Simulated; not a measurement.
## Simulated STM of 1 layer of PbS on Ag(100)

Wanted: filled- and empty-state images of 1 layer of PbS on Ag(100).

Method: plane-wave DFT, PBE-D3(BJ), built-in PAW, in the first sound run; inputs show where later runs differ.

## Step 1: Starting point

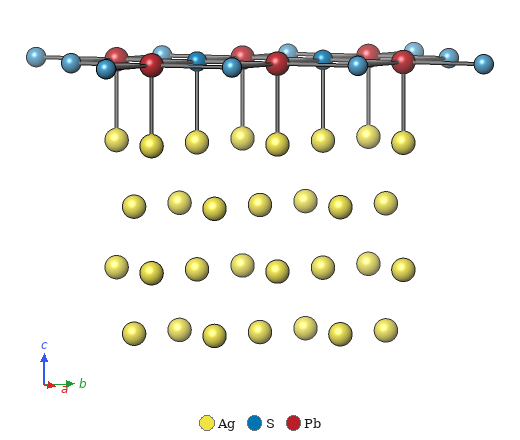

The starting structure, seen from the side, with the c axis up (silver yellow, sulfur blue, lead red). 1×2×1 cells are drawn. Some periodic images of atoms are drawn too.

The cell holds 10 atoms: 8 Ag, 1 S and 1 Pb. Its edges and angles: a = 4.200 Å, b = 4.200 Å, c = 25.735 Å, α = 90.0°, β = 90.0°, γ = 90.0°. Vacuum lies along c.

## Step 2: Relaxing the slab

The structure is relaxed first, because levels and dipoles at a surface follow the positions of the outer atoms.

input.yaml

```yaml
crystal:
  lattice:
    - [4.20021428, 0.0, 0.0]
    - [0.0, 4.20021428, 0.0]
    - [0.0, 0.0, 25.735]
  atoms:
    - { symbol: Ag, position: [0.0, 0.5, 0.330289489] }
    - { symbol: Ag, position: [0.5, 0.0, 0.330289489] }
    - { symbol: Ag, position: [0.0, 0.0, 0.4097532543] }
    - { symbol: Ag, position: [0.5, 0.5, 0.4097532543] }
    - { symbol: Ag, position: [0.0, 0.5, 0.4892170196] }
    - { symbol: Ag, position: [0.5, 0.0, 0.4892170196] }
    - { symbol: Ag, position: [0.0, 0.0, 0.5686807849] }
    - { symbol: Ag, position: [0.5, 0.5, 0.5686807849] }
    - { symbol: S, position: [0.5, 0.5, 0.669710511] }
    - { symbol: Pb, position: [0.0, 0.0, 0.669710511] }
kpoints:
  mp_grid: { grid: [7, 7, 1] }
hamiltonian:
  xc: pbe
  dispersion: d3bj
scf:
  occupations: { method: fermi_dirac, width: 0.1 }
  convergence: { dr2_threshold: 1.0e-08 }
efield:
  axis: 3
  dipole_correction: true
  ramp_position: 0.97
  ramp_width: 0.06
relax:
  f_tol: 0.015
  max_steps: 90
  constraints: [{ sites: [0, 1, 2, 3] }]
output:
  write_potential: true
  write_density: true
  volumetric_format: npy
```

Command:

```sh
$ dft run input.yaml --threads 4 --pin off --max-ram 6144MiB --backend cpu --events-out ev --progress --plain --runs-dir out
```

Numbers of over 12 decimals in the logs are rounded to 6 here.

The log of the run:

```text
Engine: dft, x86_64-unknown-linux-gnu
Pseudopotentials: kind: paw
Pseudopotential: Ag, paw, valence charge 19, recommended cutoff 420 eV (normal), Ag.paw
Pseudopotential: S, paw, valence charge 6, recommended cutoff 420 eV (normal), S.paw
Pseudopotential: Pb, paw, valence charge 14, recommended cutoff 420 eV (normal), Pb.paw
Functional definition: PBE
  parameter kappa = 0.804
  parameter beta = 0.066725
  exchange = pbe_x(kappa = kappa, mu = beta*pi^2/3)
  correlation = pbe_c(beta = beta)
Crystal: 10 atoms, lattice volume = 454.012 Å³
Basis set: ecut = 420 eV, 8771 PW (Γ), exchange–correlation on 60×60×360 points (8 copies of the dense FFT grid, shifted against one another)
Bands: 104, of which v1, the nominal top of the filled ones, is band 86 counted from 1 (85 counted from 0)
Symmetry: 8 space group operations
Space group: P4mm (ITA 99), of the structure as read, at distance tolerance 7.7e-5 Å
k-points: 10 of 49
Non-local potential: Ag, projectors of the file, l = 0: 3, l = 1: 2, l = 2: 2, l = 3: 1
Non-local potential: S, projectors of the file, l = 0: 2, l = 1: 2, l = 2: 2
Non-local potential: Pb, projectors of the file, l = 0: 2, l = 1: 2, l = 2: 2, l = 3: 2
PAW form: soft (Blöchl's): semilocal exchange-correlation on the pseudo side does not see the compensation charge
PAW one-centre angular grid: Ag, 590 points (default); XC on 64 Gauss nodes
PAW one-centre angular grid: S, 110 points (default); XC on 64 Gauss nodes
PAW one-centre angular grid: Pb, 590 points (default); XC on 64 Gauss nodes
Initial density: superposition of atomic densities (neutral atoms: chi_scale 0, normalization atom), corrected by the library's trained network
Initial wavefunctions: pseudopotential atomic-orbital guess
Functional: x = pbe(κ = 0.804, μ = 0.219515), c = pbe(β = 0.066725)
SCF iter   1: F=—  HF=-73536.170096 eV  |F-HF|=—  |Δ(HF+E_count)|=         —  Δρ=1.87e-3  dr2=4.98e-1  ethr=1.77e-3  p=-0.058 e·Å  D=-2.31e-2 V/Å  ΔV_dip=0.59 eV  dr2_dipole=3.40e-1  V_vac-E_F(+/−)=4.59/4.00 eV  ⟨swp⟩=7.1  Hψ=4297  notcnv=0  defer=45
efield: sawtooth ramp at fractional position 0.9700 (set: `efield.ramp_position`, or a place that a band, a saddle search or an elastic batch's reference lends), width 0.0600; the density the first Hamiltonian is built on has a dipole p = -0.058 e·Å; the dipole correction subtracts the counter field D = -2.31e-2 V/Å, which shifts the + side's vacuum level by +0.59 eV against the − side's; the planar-averaged density in the ramp window peaks in size at 1.3e-5 e/Å³
preconditioner: auto → LDOS  [metal: Δε(μ)=0.143 eV  Ē_g=9.827 eV  σ=0.100 eV  W_gap=0.34  n_scr=106 (ndim 8)  ℏωp=18.1 eV  f_vac=0.534  D(μ)=2.46/eV (n_scr^D=8)  β→1.0]
SCF iter   2: F=—  HF=-73536.157584 eV  |F-HF|=—  |Δ(HF+E_count)|=   1.25e-2  Δρ=1.47e-3  dr2=2.45e-2  ethr=2.89e-4  p=0.010 e·Å  D=4.14e-3 V/Å  ΔV_dip=-0.11 eV  dr2_dipole=6.74e-3  V_vac-E_F(+/−)=4.20/4.31 eV  ⟨swp⟩=1.8  Hψ=1224  notcnv=0  defer=70
SCF iter   3: F=—  HF=-73536.156296 eV  |F-HF|=—  |Δ(HF+E_count)|=   1.29e-3  Δρ=1.01e-3  dr2=5.76e-3  ethr=1.42e-5  p=0.003 e·Å  D=1.19e-3 V/Å  ΔV_dip=-0.03 eV  dr2_dipole=3.96e-4  V_vac-E_F(+/−)=4.23/4.26 eV  ⟨swp⟩=2.0  Hψ=1887  notcnv=0  defer=70
SCF iter   4: F=—  HF=-73536.155175 eV  |F-HF|=—  |Δ(HF+E_count)|=   1.12e-3  Δρ=3.28e-4  dr2=5.63e-4  ethr=3.35e-6  p=0.004 e·Å  D=1.48e-3 V/Å  ΔV_dip=-0.04 eV  dr2_dipole=8.66e-5  V_vac-E_F(+/−)=4.22/4.26 eV  ⟨swp⟩=2.0  Hψ=1829  notcnv=0  defer=70
SCF iter   5: F=—  HF=-73536.155052 eV  |F-HF|=—  |Δ(HF+E_count)|=   1.24e-4  Δρ=5.73e-5  dr2=3.49e-5  ethr=3.27e-7  p=0.005 e·Å  D=1.94e-3 V/Å  ΔV_dip=-0.05 eV  dr2_dipole=1.46e-5  V_vac-E_F(+/−)=4.21/4.26 eV  ⟨swp⟩=2.0  Hψ=1820  notcnv=0  defer=70
SCF iter   6: F=—  HF=-73536.155272 eV  |F-HF|=—  |Δ(HF+E_count)|=   2.20e-4  Δρ=2.89e-5  dr2=5.98e-6  ethr=2.03e-8  p=0.005 e·Å  D=2.09e-3 V/Å  ΔV_dip=-0.05 eV  dr2_dipole=1.73e-6  V_vac-E_F(+/−)=4.21/4.26 eV  ⟨swp⟩=2.1  Hψ=1596  notcnv=0  defer=70
SCF iter   7: F=—  HF=-73536.155083 eV  |F-HF|=—  |Δ(HF+E_count)|=   1.89e-4  Δρ=9.86e-6  dr2=4.80e-7  ethr=3.48e-9  p=0.005 e·Å  D=2.14e-3 V/Å  ΔV_dip=-0.05 eV  dr2_dipole=3.94e-9  V_vac-E_F(+/−)=4.21/4.26 eV  ⟨swp⟩=2.0  Hψ=1449  notcnv=0  defer=69
SCF iter   8: F=—  HF=-73536.155083 eV  |F-HF|=—  |Δ(HF+E_count)|=   2.45e-7  Δρ=3.56e-6  dr2=5.62e-8  ethr=2.79e-10  p=0.005 e·Å  D=2.14e-3 V/Å  ΔV_dip=-0.06 eV  dr2_dipole=1.33e-9  V_vac-E_F(+/−)=4.21/4.26 eV  ⟨swp⟩=2.0  Hψ=1527  notcnv=0  defer=69
SCF iter   9: F=—  HF=-73536.155083 eV  |F-HF|=—  |Δ(HF+E_count)|=   8.02e-8  Δρ=1.38e-6  dr2=1.06e-8  ethr=5.81e-12  p=0.005 e·Å  D=2.14e-3 V/Å  ΔV_dip=-0.06 eV  dr2_dipole=1.34e-9  V_vac-E_F(+/−)=4.21/4.26 eV  ⟨swp⟩=9.1  Hψ=6924  notcnv=0
SCF iter  10: F=-73536.155083 eV  HF=-73536.155083 eV  |F-HF|=5.68e-9  |Δ(HF+E_count)|=   7.36e-9  Δρ=4.51e-7  dr2=1.04e-9  ethr=5.81e-12  p=0.005 e·Å  D=2.14e-3 V/Å  ΔV_dip=-0.06 eV  dr2_dipole=3.87e-11  V_vac-E_F(+/−)=4.21/4.26 eV  ⟨swp⟩=8.2  Hψ=6271  notcnv=0
SCF 1 converged in 10 iterations: F = -73536.155083 eV  dr2 = 1.04e-9
  greatest PAW one-centre occupation: 1.000 electrons in one spin orbital (limit 2), on the Ag atom at site 5 (counted from 0), in its partial waves of l = 0
relax step   1: F+E_penalty+E_count = -73536.15508314 eV  Δ(F+E_penalty+E_count) = +0.000e0 eV  max|allowed force component| = 1.680e0 eV/Å  Δτ_max = 0.0000 Å  (10 SCF iters, accepted)
Initial density: handed on by an earlier stage of this run
Initial wavefunctions: those handed on with the density
iter 1 solved again at ethr=1.69e-5 eV; its pass at ethr=3.10e-3 eV (dr2=2.91e-2 eV) is discarded
SCF iter   1: F=—  HF=-73536.344024 eV  |F-HF|=—  |Δ(HF+E_count)|=         —  Δρ=2.56e-3  dr2=3.20e-2  ethr=1.69e-5  p=0.005 e·Å  D=2.14e-3 V/Å  ΔV_dip=-0.06 eV  dr2_dipole=4.92e-3  V_vac-E_F(+/−)=4.21/4.26 eV  ⟨swp⟩=2.0  Hψ=4292  notcnv=0  defer=73
efield: sawtooth ramp at fractional position 0.9700 (set: `efield.ramp_position`, or a place that a band, a saddle search or an elastic batch's reference lends), width 0.0600; the density the first Hamiltonian is built on has a dipole p = 0.005 e·Å; the dipole correction subtracts the counter field D = 2.14e-3 V/Å, which shifts the + side's vacuum level by -0.06 eV against the − side's; the planar-averaged density in the ramp window peaks in size at 1.5e-6 e/Å³
preconditioner: auto → LDOS  [metal: Δε(μ)=0.204 eV  Ē_g=9.804 eV  σ=0.100 eV  W_gap=0.47  n_scr=106 (ndim 8)  ℏωp=18.1 eV  f_vac=0.534  D(μ)=2.19/eV (n_scr^D=6)  β→1.0]
[...]
SCF iter   6: F=—  HF=-73536.348976 eV  |F-HF|=—  |Δ(HF+E_count)|=   1.72e-4  Δρ=3.37e-5  dr2=7.69e-6  ethr=5.25e-8  p=0.019 e·Å  D=7.72e-3 V/Å  ΔV_dip=-0.20 eV  dr2_dipole=5.29e-7  V_vac-E_F(+/−)=4.09/4.29 eV  ⟨swp⟩=2.0  Hψ=1654  notcnv=0  defer=78
SCF iter   7: F=—  HF=-73536.348819 eV  |F-HF|=—  |Δ(HF+E_count)|=   1.56e-4  Δρ=7.08e-6  dr2=3.06e-7  ethr=4.47e-9  p=0.019 e·Å  D=7.69e-3 V/Å  ΔV_dip=-0.20 eV  dr2_dipole=5.44e-9  V_vac-E_F(+/−)=4.09/4.29 eV  ⟨swp⟩=2.0  Hψ=1787  notcnv=0  defer=77
SCF iter   8: F=—  HF=-73536.348819 eV  |F-HF|=—  |Δ(HF+E_count)|=   1.36e-7  Δρ=2.03e-6  dr2=2.21e-8  ethr=1.78e-10  p=0.019 e·Å  D=7.68e-3 V/Å  ΔV_dip=-0.20 eV  dr2_dipole=1.03e-9  V_vac-E_F(+/−)=4.09/4.29 eV  ⟨swp⟩=2.0  Hψ=1639  notcnv=0  defer=77
SCF iter   9: F=-73536.348819 eV  HF=-73536.348819 eV  |F-HF|=6.02e-9  |Δ(HF+E_count)|=   2.78e-8  Δρ=6.13e-7  dr2=2.09e-9  ethr=5.81e-12  p=0.019 e·Å  D=7.68e-3 V/Å  ΔV_dip=-0.20 eV  dr2_dipole=4.38e-10  V_vac-E_F(+/−)=4.09/4.29 eV  ⟨swp⟩=9.0  Hψ=6706  notcnv=0
SCF 3 converged in 9 iterations: F = -73536.348819 eV  dr2 = 2.09e-9
relax step   3: F+E_penalty+E_count = -73536.34881929 eV  Δ(F+E_penalty+E_count) = -1.068e-2 eV  max|allowed force component| = 6.613e-2 eV/Å  Δτ_max = 0.1043 Å  (9 SCF iters, accepted)
SCF iter   1: F=—  HF=-73536.350148 eV  |F-HF|=—  |Δ(HF+E_count)|=         —  Δρ=4.10e-4  dr2=8.44e-4  ethr=4.12e-6  p=0.019 e·Å  D=7.68e-3 V/Å  ΔV_dip=-0.20 eV  dr2_dipole=5.57e-5  V_vac-E_F(+/−)=4.10/4.29 eV  ⟨swp⟩=3.7  Hψ=2488  notcnv=0  defer=77
efield: sawtooth ramp at fractional position 0.9700 (set: `efield.ramp_position`, or a place that a band, a saddle search or an elastic batch's reference lends), width 0.0600; the density the first Hamiltonian is built on has a dipole p = 0.019 e·Å; the dipole correction subtracts the counter field D = 7.68e-3 V/Å, which shifts the + side's vacuum level by -0.20 eV against the − side's; the planar-averaged density in the ramp window peaks in size at 8.1e-7 e/Å³
preconditioner: auto → LDOS  [metal: Δε(μ)=0.193 eV  Ē_g=9.831 eV  σ=0.100 eV  W_gap=0.44  n_scr=106 (ndim 8)  ℏωp=18.1 eV  f_vac=0.537  D(μ)=2.28/eV (n_scr^D=6)  β→1.0]
SCF iter   2: F=—  HF=-73536.350175 eV  |F-HF|=—  |Δ(HF+E_count)|=   2.62e-5  Δρ=3.18e-4  dr2=1.10e-3  ethr=4.91e-7  p=0.020 e·Å  D=7.80e-3 V/Å  ΔV_dip=-0.20 eV  dr2_dipole=1.53e-4  V_vac-E_F(+/−)=4.09/4.29 eV  ⟨swp⟩=2.1  Hψ=1980  notcnv=0  defer=77
SCF iter   3: F=—  HF=-73536.349992 eV  |F-HF|=—  |Δ(HF+E_count)|=   1.83e-4  Δρ=6.19e-5  dr2=2.02e-5  ethr=4.91e-7  p=0.020 e·Å  D=7.89e-3 V/Å  ΔV_dip=-0.20 eV  dr2_dipole=3.53e-6  V_vac-E_F(+/−)=4.09/4.29 eV  ⟨swp⟩=2.0  Hψ=1428  notcnv=0  defer=77
SCF iter   4: F=—  HF=-73536.350148 eV  |F-HF|=—  |Δ(HF+E_count)|=   1.56e-4  Δρ=6.00e-5  dr2=2.13e-5  ethr=1.17e-8  p=0.020 e·Å  D=7.83e-3 V/Å  ΔV_dip=-0.20 eV  dr2_dipole=2.71e-7  V_vac-E_F(+/−)=4.09/4.29 eV  ⟨swp⟩=3.0  Hψ=2003  notcnv=0  defer=77
SCF iter   5: F=—  HF=-73536.350126 eV  |F-HF|=—  |Δ(HF+E_count)|=   2.14e-5  Δρ=9.18e-6  dr2=6.11e-7  ethr=1.17e-8  p=0.020 e·Å  D=7.86e-3 V/Å  ΔV_dip=-0.20 eV  dr2_dipole=5.25e-8  V_vac-E_F(+/−)=4.09/4.29 eV  ⟨swp⟩=2.0  Hψ=1820  notcnv=0  defer=77
SCF iter   6: F=—  HF=-73536.349984 eV  |F-HF|=—  |Δ(HF+E_count)|=   1.43e-4  Δρ=2.48e-6  dr2=4.62e-8  ethr=3.55e-10  p=0.020 e·Å  D=7.87e-3 V/Å  ΔV_dip=-0.20 eV  dr2_dipole=9.99e-9  V_vac-E_F(+/−)=4.09/4.29 eV  ⟨swp⟩=2.2  Hψ=1812  notcnv=0  defer=77
SCF iter   7: F=-73536.349984 eV  HF=-73536.349984 eV  |F-HF|=1.38e-8  |Δ(HF+E_count)|=   8.31e-8  Δρ=7.79e-7  dr2=3.56e-9  ethr=5.81e-12  p=0.020 e·Å  D=7.87e-3 V/Å  ΔV_dip=-0.20 eV  dr2_dipole=3.88e-10  V_vac-E_F(+/−)=4.09/4.29 eV  ⟨swp⟩=9.0  Hψ=6648  notcnv=0
SCF 4 converged in 7 iterations: F = -73536.349984 eV  dr2 = 3.56e-9
relax step   4: F+E_penalty+E_count = -73536.34998377 eV  Δ(F+E_penalty+E_count) = -1.164e-3 eV  max|allowed force component| = 4.410e-3 eV/Å  Δτ_max = 0.0163 Å  (7 SCF iters, accepted)
NSCF: frozen V_eff on 10 k-points
the band table was solved once a step of the walk had ended and its energy, with any forces and stress, was formed, with the checks that follow a solve (5495 applications of the Hamiltonian). They found nothing against the state; the energy, forces and stress were not computed again (output.eigenvalues in the input reference)
WARN: The output density's exchange-correlation potential varies sharply where the density is thin. Do not read a vacuum level from v_tot or v_xc, or from such a field of the output density. On a cell that repeats whose density bears no net charge and no dipole along the vacuum's axis use v_es (v_loc + v_h of the components); under efield.dipole_correction with no amplitude use v_es + v_field, which holds any externa [...]
SCF converged after 7 iterations
Free energy (F): -73536.349984 eV
Harris-Foulkes:  -73536.349984 eV  (|F-HF|=1.38e-8)
Internal energy: -73536.272163 eV  (E = F + TS)
E sigma→0 (E₀):  -73536.311074 eV
Entropy (-TS):   -0.077820 eV (-7.782 meV/atom)
Fermi energy:    3.726173 eV
Dipole field:    D = 0.007852 V/Å  (p = 0.019702 e·Å, saw-weighted, corrected)
Work function:   Φ+ = 4.0878 eV   Φ− = 4.2899 eV
Levels:          The Fermi level and band energies are counted from a zero that moves with the ramp; work functions are not
--- Per-component energies (eV) ---
  E_band       = -4065.366830
  E_kinetic    = 4608.924494
  E_local      = -275595.119619  (includes V_loc(G=0)·N_el)
  E_nonlocal   = 1020.661739
  E_hartree    = 135812.882857
  E_xc         = -1792.745646
  E_vxc        = -2093.094125  (∫ρ·V_xc dr)
  E_paw        = -42222.861553  (= ΣΔE_a)
  E_vpaw       = -3633.450359  (= ΣTr[D̂ρ^β])
  E_aug_tail   = 0.002578  (compensation charges beyond the density's cutoff)
  E_efield     = 0.000077  (sawtooth field / dipole correction)
  E_vefield    = 0.934923  (∫n·V_field dr)
  E_ewald      = 104636.127634
  E_disp       = -4.144725  (pairwise vdW)
  E_smearing   = -0.077820  (= −TS)
  E_closure    = 0.000000  (closes the sum)
  Σ components = -73536.349984   (vs F -73536.349984, Δ=0.00e0)
--- Forces (eV/Å), atoms counted from 1 ---
  atom   1  Ag    -0.00000000     0.00000000     0.24743635
  atom   2  Ag    -0.00000000     0.00000000     0.24743635
  atom   3  Ag    -0.00000000     0.00000000    -0.29915653
  atom   4  Ag     0.00000000     0.00000000    -0.20366391
  atom   5  Ag     0.00000000     0.00000000    -0.00077532
  atom   6  Ag     0.00000000     0.00000000    -0.00077532
  atom   7  Ag     0.00000000     0.00000000     0.00441002
  atom   8  Ag     0.00000000     0.00000000     0.00182084
  atom   9  S      0.00000000     0.00000000     0.00303381
  atom  10  Pb    -0.00000000     0.00000000     0.00024652
  max |Σ_I F_I| component: 1.28e-5 eV/Å
--- Band table (eV; the first three rows and the last of 10) ---
  k-point 0: bands = [... 82 lower, 1.3570, 1.3570, 2.2343, 4.5159, 5.4510, 5.8942, 5.8942, 6.8406, ... 14 higher]
  k-point 1: bands = [... 82 lower, 1.4968, 1.6555, 2.5170, 4.5122, 4.7825, 5.3507, 6.3274, 6.5703, ... 14 higher]
  k-point 2: bands = [... 82 lower, 1.8561, 2.2957, 2.7783, 3.1282, 4.0132, 4.9768, 5.7962, 6.3387, ... 14 higher]
  k-point 9: bands = [... 82 lower, 1.9978, 2.7164, 3.2069, 3.2664, 4.0018, 4.0731, 4.1047, 4.6366, ... 14 higher]
--- Relaxed structure (4 steps of the walk, 4 accepted, 0 SCFs on fresh bases) ---
  F+E_penalty+E_count = -73536.34998377 eV   max|allowed force component| = 4.410e-3 eV/Å
  atoms:
    - { symbol: Ag, position: [0.0, 0.5, 0.330289489] }
    - { symbol: Ag, position: [0.5, 0.0, 0.330289489] }
    - { symbol: Ag, position: [0.0, 0.0, 0.409753] }
    - { symbol: Ag, position: [0.5, 0.5, 0.409753] }
    - { symbol: Ag, position: [0, 0.5, 0.486322] }
    - { symbol: Ag, position: [0.5, 0.0, 0.486322] }
    - { symbol: Ag, position: [0, 0.0, 0.558268] }
    - { symbol: Ag, position: [0.5, 0.5, 0.569176] }
    - { symbol: S, position: [0.5, 0.5, 0.667210] }
    - { symbol: Pb, position: [0, 0.0, 0.667691] }
```

The job ended after 26 s (4 threads of Intel Xeon Platinum 8559C (Emerald Rapids), shared host; peak memory 1.4 GiB; 100 s of CPU time).

Relaxation path:

```
step  energy less that of the first step (eV)  largest force component (eV/Å)
   1                                   0.0000                          1.6802
   2                                  -0.1831                          0.1532
   3                                  -0.1937                          0.0661
   4                                  -0.1949                          0.0044
```

Forces are held to the 8 operations that the run works with; a distortion that breaks them can't arise in this run.

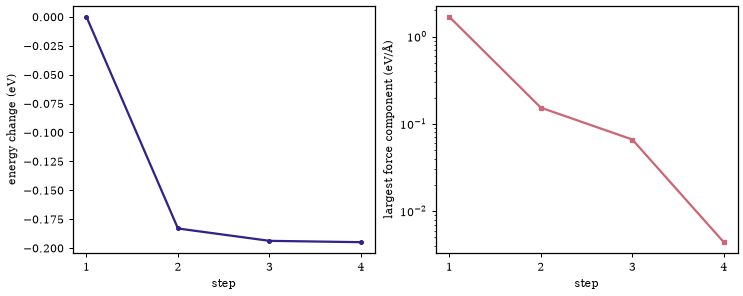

Energy and largest force along the relaxation.

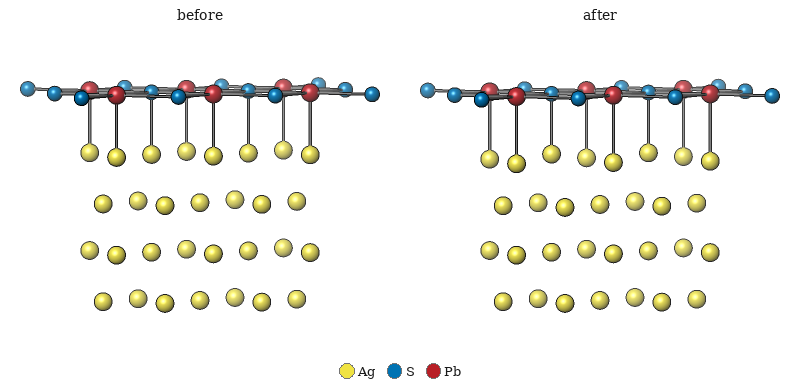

Before and after, at one scale.

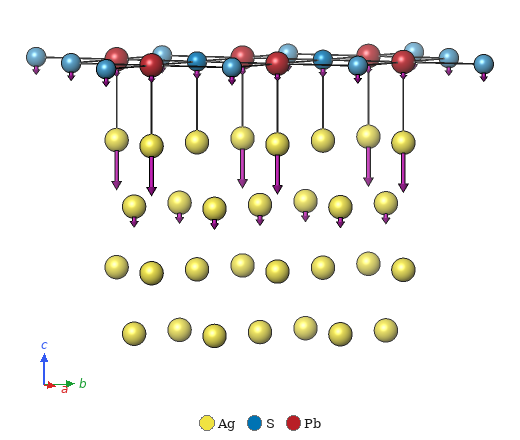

Displacements in the relaxation, exaggerated; the longest in the cell stands for 0.27 Å. 1×2×1 cells are drawn. Some periodic images of atoms are drawn too.

The atoms that moved most (Å):

```csv
atom,dx,dy,dz,length
Ag7,0.000,0.000,-0.268,0.268
Ag5,0.000,0.000,-0.074,0.074
Ag6,0.000,0.000,-0.074,0.074
S9,0.000,0.000,-0.064,0.064
Pb10,0.000,0.000,-0.052,0.052
Ag8,0.000,0.000,0.013,0.013
```

This step gave:

```yaml
energy_at_zero_smearing: -73536.3111 eV
work_function_upper_face: 4.088 eV
work_function_lower_face: 4.290 eV
dipole_along_the_normal: 0.01970 e·Å
step_between_the_vacuum_levels: -0.2021 eV
```

The relaxation took 4 steps and lowered the energy by 0.19 eV; the largest force on the free atoms ends at 0.0044 eV/Å.

The work function of the upper face is 4.09 eV.

(Continued in part 2 of 3.)

[Logs are printed without paths, hosts, clocks, repeated set-up lines and the standing remarks that a program may print on its own settings, such as how far it seeks lower states.]

[Hosts, paths, dates, database ids (printed as entryN), source tags and the programs' standing remarks are cut or masked in the printed files.]
